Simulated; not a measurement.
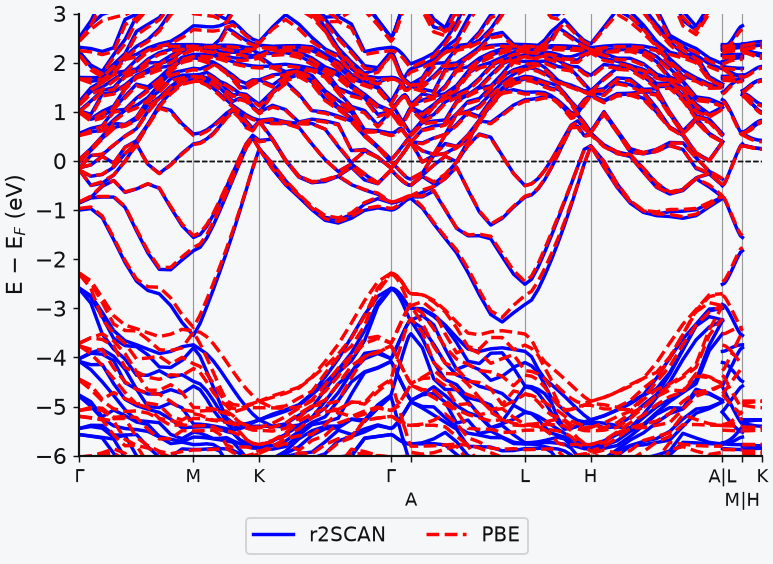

Band structures of TaTi$_{5}$N$_{6}$, space group P-3m1 (No. 164), 12 atoms in the cell, by two methods on the same cell. Each is counted from its own Fermi level.

**How do the methods compare?**

Both give a metal. The 14 bands that come within 1 eV of the Fermi level differ by 0.03 eV on average and by 0.18 eV at most (at L).

Settings. r2SCAN: DFT r2SCAN, scalar-relativistic, plane waves, PAW, no spin polarisation, 12×12×4 k mesh, 500 eV cutoff, Gaussian smearing of 0.1 eV. PBE: DFT PBE, scalar-relativistic, plane waves, PAW, no spin polarisation, 12×12×4 k mesh, 420 eV cutoff, Gaussian smearing of 0.1 eV.

The structure is an invented one, so it need not be a known or stable phase. The electron count is odd and the run has no spin polarisation, so a magnetic state may lie lower. Spin-orbit coupling is left out, which matters for Ta.

Wall times with 12 atoms in the input: PBE single point, 55 s; r2SCAN single point, 87 s. They ran on 4 threads of Intel Xeon at 2.5 GHz (Skylake/Cascade Lake). Each time covers all that its run computed. The hosts were shared with other jobs. The program was a development build.
